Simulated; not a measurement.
**Geometry relaxation of NiO (part 1 of 2)**

System: NiO (R-3m, 2 atoms in the cell).
Method: DFT PBE+U, scalar-relativistic, plane waves, PAW, Ueff = 6.2 eV on Ni d, spin-polarised.

Figures and captions count atoms from 1; the log counts them from 0 in places.

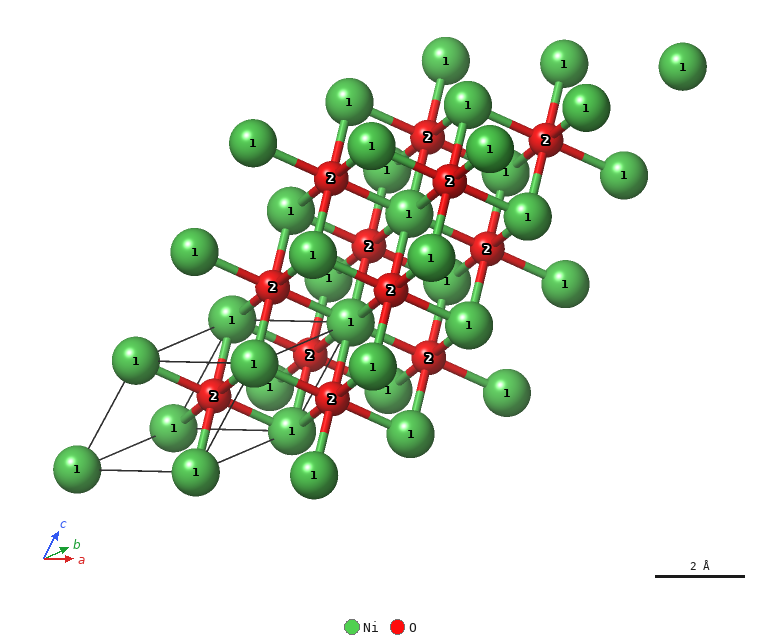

Figure 1. The input geometry (ball-and-stick view of the cell of the calculation, repeated 2 × 2 × 3, seen at an oblique angle; atoms are numbered from 1 in the order of the input).

## Summary

| quantity | value |
| --- | --- |
| outcome | converged |
| space group (tolerance 0.01 Å) | R-3m (166) → Fm-3m (225) |
| electrons treated | 24 |
| free energy | −6404.4421 eV |
| Fermi energy | 16.708 eV |
| gap on the k-point mesh | 1.97 eV |
| net moment of the cell | 2.00 μB |
| integrated absolute moment | 2.01 μB |
| pressure | 38.44 GPa |
| final volume | 16.70 Å³ |
| largest force (length of the vector) at the end | under 0.001 eV/Å |
| final cell | a = 2.869 Å, b = 2.869 Å, c = 2.869 Å, α = 60.01°, β = 60.01°, γ = 60.01° |
| hardware | 2 threads of Intel Xeon @ 2.70GHz, 189 GiB of memory available, shared host |
| wall time | 20 s (CPU time 35 s) |
| peak memory | 0.41 GiB |

## Remarks

The cell is under a pressure of 38 GPa at this level, so it is not at its equilibrium volume.

## Input
```yaml
crystal:
  lattice:
    - [1.4381403702, 0.8303107299, 2.33080596]
    - [-1.4381403702, 0.8303107299, 2.33080596]
    - [0.0, -1.6606214598, 2.33080596]
  atoms:
    - { symbol: Ni, position: [1.0, 0.0, 0.0], spin: 1.87 }
    - { symbol: O, position: [0.5, 0.5, 0.5] }
basis:
  ecutwfc: 420
  ecutrho_ratio: 4
kpoints:
  mp_grid: { grid: [10, 10, 10] }
hamiltonian:
  xc: pbe
  hubbard: { sites: [{ species: Ni, l: d, u_eff: 6.2 }] }
scf:
  occupations: { method: gaussian, width: 0.05 }
  lower_state_search: "off"
output:
  forces: true
  stress: true
  eigenvalues: true
  populations: true
magnetization:
  spin_polarized: true
relax:
  f_tol: 0.04
  max_steps: 40
  cell: { stress_tol: 0.4, fix: [volume] }
checkpoint:
  read: start.run
  write: ck
  compress: false
  write_wavefunctions: false
  write_every: 100000
```

Launch command:
```bash
dft run input.yaml --threads 2 --pin off --max-ram 5120MiB --backend cpu --events-out ev --progress --plain --runs-dir out
```

## What the program printed
```
Warning: checkpoint.read: spin seed differs: saved 3a86ac3deae6…, current 7390effbd37f…; the loaded state replaces the seed-built initial guess (but the starting_ns of a DFT+U solve that opens without the state's occupation matrices), so the run may converge into the producing seed's basin, or, where the symmetry group that follows from this deck's starting moments and starting_ns does not hold the saved magnetisation, lose that magnetisation at its first build. Where atoms have moved since the state was saved, this difference can also decide whether moments are moved with them. A self-consistent run of this deck without the state starts from its starting moments and, under a DFT+U term, its starting_ns
Ni: projections on atomic orbitals take those of the free atom [Ne] 3s2 3p6 3d8 4s2, of charge +0.00 (hamiltonian.pseudopotentials.projection_atoms); the dataset's partial waves leave at most 1.6e-6 of an orbital's norm unspanned inside its sphere
O: projections on atomic orbitals take those of the free atom [He] 2s2 2p4, of charge +0.00 (hamiltonian.pseudopotentials.projection_atoms); the dataset's partial waves leave at most 1.9e-8 of an orbital's norm unspanned inside its sphere
Engine: dft, x86_64-unknown-linux-gnu
Pseudopotentials: kind: paw
Pseudopotential: Ni, paw, valence charge 18, recommended cutoff 420 eV (normal), Ni.paw
Pseudopotential: O, paw, valence charge 6, recommended cutoff 420 eV (normal), O.paw
Functional definition: PBE
  parameter kappa = 0.804
  parameter beta = 0.06672455060314922
  exchange = pbe_x(kappa = kappa, mu = beta*pi^2/3)
  correlation = pbe_c(beta = beta)
Crystal: 2 atoms, lattice volume = 16.699 Å³
Basis set: ecut = 420 eV, 331 PW (Γ), exchange–correlation on 40×40×40 points (8 copies of the dense FFT grid, shifted against one another)
Bands: 17, of which v1, the nominal top of the filled ones, is band 12 counted from 1 (11 counted from 0)
Symmetry: 12 space group operations
Space group: R-3m (ITA 166), of the structure as read, at distance tolerance 2.6e-5 Å
Magnetic group: BNS 166.97 (UNI 1327), of the structure as read, at distance tolerance 2.6e-5 Å
k-points: 116 of 1000
Non-local potential: Ni, projectors of the file, l = 0: 3, l = 1: 2, l = 2: 3, l = 3: 1
Non-local potential: O, projectors of the file, l = 0: 2, l = 1: 2, l = 2: 1
PAW form: soft (Blöchl's): semilocal exchange-correlation on the pseudo side does not see the compensation charge
PAW one-centre angular grid: Ni, 590 points (default); XC on 64 Gauss nodes
PAW one-centre angular grid: O, 110 points (default); XC on 64 Gauss nodes
Initial density: read from a saved state, or passed on in memory by an earlier SCF of this step, an earlier step, the calling program or the single point that the run made first
Starting moments: Σ|m| = 1.87 μB on 1 of 2 sites; this step starts from the density that it was given
Initial wavefunctions: pseudopotential atomic-orbital guess
Functional: x = pbe(κ = 0.804, μ = 0.2195149727645171), c = pbe(β = 0.06672455060314922)
iter 1 solved again at ethr=3.67e-9 eV; its pass at ethr=3.10e-3 eV (dr2=8.80e-7 eV) is discarded
SCF iter   1: F=—  HF=-6404.441758 eV  |F-HF|=—  |Δ(HF+E_count)|=         —  Δρ=1.24e-5 (↑1.24e-5 ↓1.03e-5)  dr2=9.59e-9  dr2_m=1.46e-8  M=2.000 μB ∫|m|=2.007 μB  β_m=0.30  ethr=3.67e-9  ⟨swp⟩=3.1  Hψ=29035  notcnv=0
preconditioner: auto → none  [insulator: Δε(μ)=1.971 eV  Ē_g=17.379 eV  σ=0.050 eV  W_gap=1.00  n_scr=8 (ndim 8)  ℏωp=36.3 eV  f_vac=0.000  D(μ)=0.00/eV (n_scr^D=0)  ε∞_Penn≈5.4]
SCF iter   2: F=-6404.441758 eV  HF=-6404.441758 eV  |F-HF|=1.23e-8  |Δ(HF+E_count)|=   1.12e-8  Δρ=9.36e-6 (↑8.74e-6 ↓9.36e-6)  dr2=4.99e-9  dr2_m=9.22e-9  M=2.000 μB ∫|m|=2.007 μB  ethr=3.99e-11  ⟨swp⟩=5.3  Hψ=14395  notcnv=0
SCF 1 converged in 2 iterations: F = -6404.441758 eV  dr2 = 4.99e-9
  greatest PAW one-centre occupation: 1.002 electrons in one spin orbital (limit 2), on the Ni atom at site 0 (counted from 0), in its partial waves of l = 1
relax step   1: F+E_penalty+E_count = -6404.44175799 eV  Δ(F+E_penalty+E_count) = +0.000e0 eV  max|allowed force component| = 8.415e-30 eV/Å  Δτ_max = 0.0000 Å  P = +38.431 GPa  Ω = 16.699 Å³  fix = [volume]  reactions: volume +38.431 GPa  (2 SCF iters, dr2 threshold 1.00e-7 eV, accepted)
Initial density: handed on by an earlier stage of this run
Initial wavefunctions: those handed on with the density
iter 1 solved again at ethr=1.41e-8 eV; its pass at ethr=3.10e-3 eV (dr2=3.39e-6 eV) is discarded
SCF iter   1: F=—  HF=-6404.441955 eV  |F-HF|=—  |Δ(HF+E_count)|=         —  Δρ=4.62e-4 (↑1.91e-4 ↓4.62e-4)  dr2=6.43e-6  dr2_m=8.58e-6  M=2.000 μB ∫|m|=2.007 μB  β_m=0.30  ethr=1.41e-8  ⟨swp⟩=3.1  Hψ=24081  notcnv=0
preconditioner: auto → none  [insulator: Δε(μ)=1.972 eV  Ē_g=17.379 eV  σ=0.050 eV  W_gap=1.00  n_scr=8 (ndim 8)  ℏωp=36.3 eV  f_vac=0.000  D(μ)=0.00/eV (n_scr^D=0)  ε∞_Penn≈5.4]
SCF iter   2: F=—  HF=-6404.441974 eV  |F-HF|=—  |Δ(HF+E_count)|=   1.83e-5  Δρ=3.26e-4 (↑1.31e-4 ↓3.26e-4)  dr2=3.22e-6  dr2_m=4.23e-6  M=2.000 μB ∫|m|=2.007 μB  β_m=0.65  ethr=1.41e-8  ⟨swp⟩=1.6  Hψ=5238  notcnv=0
SCF iter   3: F=—  HF=-6404.441994 eV  |F-HF|=—  |Δ(HF+E_count)|=   2.08e-5  Δρ=7.43e-5 (↑1.23e-5 ↓7.43e-5)  dr2=1.84e-7  dr2_m=2.27e-7  M=2.000 μB ∫|m|=2.007 μB  β_m=0.82  ethr=8.33e-10  ⟨swp⟩=3.6  Hψ=17633  notcnv=0
SCF iter   4: F=—  HF=-6404.441996 eV  |F-HF|=—  |Δ(HF+E_count)|=   1.92e-6  Δρ=9.38e-5 (↑6.28e-5 ↓9.38e-5)  dr2=2.41e-6  dr2_m=8.04e-8  M=2.000 μB ∫|m|=2.007 μB  β_m=0.62  ethr=7.66e-10  ⟨swp⟩=5.5  Hψ=17707  notcnv=0  recentre
iter 5 did not close the SCF: its close was put off until two iterations running show no level that it waits for move by more than its bar (scf_convergence_deferred on its scf_iter line)
SCF iter   5: F=-6404.441996 eV  HF=-6404.441996 eV  |F-HF|=1.16e-8  |Δ(HF+E_count)|=   4.12e-7  Δρ=2.01e-5 (↑9.19e-6 ↓2.01e-5)  dr2=5.67e-8  dr2_m=1.31e-8  M=2.000 μB ∫|m|=2.007 μB  β_m=0.64  ethr=7.66e-10  ⟨swp⟩=3.0  Hψ=16396  notcnv=0
SCF iter   6: F=-6404.441996 eV  HF=-6404.441996 eV  |F-HF|=2.68e-9  |Δ(HF+E_count)|=   4.33e-8  Δρ=6.65e-6 (↑5.50e-6 ↓6.65e-6)  dr2=8.78e-9  dr2_m=1.62e-9  M=2.000 μB ∫|m|=2.007 μB  ethr=2.36e-10  ⟨swp⟩=2.1  Hψ=12118  notcnv=0
SCF 2 converged in 6 iterations: F = -6404.441996 eV  dr2 = 8.78e-9
relax step   2: F+E_penalty+E_count = -6404.44199599 eV  Δ(F+E_penalty+E_count) = -2.380e-4 eV  max|allowed force component| = 3.366e-29 eV/Å  Δτ_max = 0.0000 Å  P = +38.435 GPa  Ω = 16.699 Å³  energy of the carried Pulay correction = +5.941e-7 eV  fix = [volume]  reactions: volume +38.435 GPa  (6 SCF iters, dr2 threshold 2.00e-7 eV, accepted)
iter 1 solved again at ethr=1.35e-8 eV; its pass at ethr=3.10e-3 eV (dr2=3.25e-6 eV) is discarded
SCF iter   1: F=—  HF=-6404.442034 eV  |F-HF|=—  |Δ(HF+E_count)|=         —  Δρ=4.48e-4 (↑1.86e-4 ↓4.48e-4)  dr2=6.15e-6  dr2_m=7.98e-6  M=2.000 μB ∫|m|=2.007 μB  β_m=0.30  ethr=1.35e-8  ⟨swp⟩=3.0  Hψ=24089  notcnv=0
preconditioner: auto → none  [insulator: Δε(μ)=1.973 eV  Ē_g=17.379 eV  σ=0.050 eV  W_gap=1.00  n_scr=8 (ndim 8)  ℏωp=36.3 eV  f_vac=0.000  D(μ)=0.00/eV (n_scr^D=0)  ε∞_Penn≈5.4]
SCF iter   2: F=—  HF=-6404.442051 eV  |F-HF|=—  |Δ(HF+E_count)|=   1.70e-5  Δρ=3.15e-4 (↑1.28e-4 ↓3.15e-4)  dr2=3.07e-6  dr2_m=3.93e-6  M=2.000 μB ∫|m|=2.007 μB  β_m=0.65  ethr=1.35e-8  ⟨swp⟩=1.6  Hψ=5229  notcnv=0
SCF iter   3: F=—  HF=-6404.442071 eV  |F-HF|=—  |Δ(HF+E_count)|=   1.95e-5  Δρ=7.20e-5 (↑9.36e-6 ↓7.20e-5)  dr2=1.40e-7  dr2_m=2.17e-7  M=2.000 μB ∫|m|=2.007 μB  β_m=0.82  ethr=8.33e-10  ⟨swp⟩=3.6  Hψ=17339  notcnv=0
SCF iter   4: F=—  HF=-6404.442072 eV  |F-HF|=—  |Δ(HF+E_count)|=   1.55e-6  Δρ=4.13e-5 (↑3.85e-5 ↓4.13e-5)  dr2=4.67e-7  dr2_m=2.63e-8  M=2.000 μB ∫|m|=2.007 μB  β_m=0.68  ethr=5.84e-10  ⟨swp⟩=5.3  Hψ=17525  notcnv=0
SCF iter   5: F=-6404.442072 eV  HF=-6404.442072 eV  |F-HF|=4.41e-9  |Δ(HF+E_count)|=   5.65e-8  Δρ=1.30e-5 (↑7.88e-6 ↓1.30e-5)  dr2=1.94e-8  dr2_m=5.96e-9  M=2.000 μB ∫|m|=2.007 μB  ethr=5.84e-10  ⟨swp⟩=2.1  Hψ=14432  notcnv=0
SCF 3 converged in 5 iterations: F = -6404.442072 eV  dr2 = 1.94e-8
relax step   3: F+E_penalty+E_count = -6404.44207211 eV  Δ(F+E_penalty+E_count) = -7.612e-5 eV  max|allowed force component| = 5.890e-29 eV/Å  Δτ_max = 0.0000 Å  P = +38.436 GPa  Ω = 16.699 Å³  energy of the carried Pulay correction = +1.173e-6 eV  fix = [volume]  reactions: volume +38.436 GPa  (5 SCF iters, dr2 threshold 2.00e-7 eV, accepted)
Initial wavefunctions: pseudopotential atomic-orbital guess (no wavefunctions were taken with the density)
iter 1 solved again at ethr=4.52e-9 eV; its pass at ethr=3.10e-3 eV (dr2=1.09e-6 eV) is discarded
```
